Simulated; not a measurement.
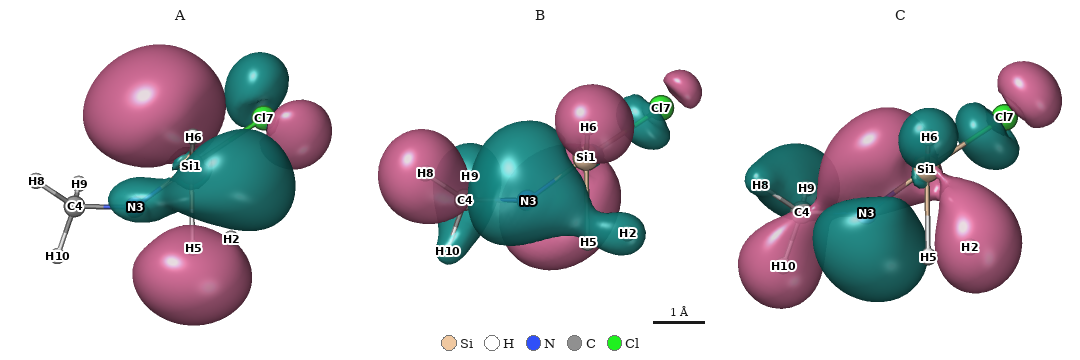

CH₅ClNSi···H. Three frontier orbitals at ±0.08 Å⁻³ᐟ² (teal and pink are the two phases), in no order.

A transition-state structure; geometry: PBE0-D4/def2-TZVP.

Computed with RKS PBE0-D4/def2-TZVPP.

Input file:

```
crystal:
  periodic: [false, false, false]
  atoms:
    - {symbol: Si, position_ang: [0.929133, -0.669904, -0.530253]}
    - {symbol: H, position_ang: [-0.015609, -1.052661, -1.965929]}
    - {symbol: N, position_ang: [-0.336522, 0.095984, 0.056783]}
    - {symbol: C, position_ang: [-0.875908, 0.858811, 1.133756]}
    - {symbol: H, position_ang: [-0.535505, -0.623664, -1.373701]}
    - {symbol: H, position_ang: [1.381088, -2.051951, -0.235334]}
    - {symbol: Cl, position_ang: [2.576732, 0.203383, -1.383677]}
    - {symbol: H, position_ang: [-0.833773, 0.332207, 2.095577]}
    - {symbol: H, position_ang: [-0.360616, 1.818732, 1.260221]}
    - {symbol: H, position_ang: [-1.929119, 1.089162, 0.942657]}
basis:
  gaussian: {orbitals: def2-TZVPP}
hamiltonian: {xc: pbe0, dispersion: d4}
output: {orbitals: {seedname: orbitals}}
```

Run with:

```sh
dft run in.yaml --threads 4 --pin off --events-out ev --progress --plain --max-ram 9574MiB
```

Q: Which picture is the HOMO−1, the HOMO and the LUMO?

A: C is the HOMO−1 (−6.88 eV). It lies mainly on N3 (about 45 %), Si1 (about 15 %), C4 (about 10 %) and H2 (about 5 %). B is the HOMO (−6.56 eV). Its weight (Hirshfeld) is mainly on N3 (about 55 %), Si1 (about 15 %), C4 (about 10 %) and H8 (about 5 %). A is the LUMO (−1.06 eV). It lies mainly on Si1 (about 50 %), H5 (about 15 %), Cl7 (about 10 %), H2 (about 10 %) and H6 (about 5 %).

Q: What is the HOMO–LUMO gap?

A: 5.50 eV between the orbital energies.

Time and hardware: the PBE0-D4/def2-TZVPP run behind this (10 atoms in its input) needed 1.6 s of wall time on 4 threads of Intel Xeon 6975P-C. The host was shared, so the time is rough. The program was a development build.
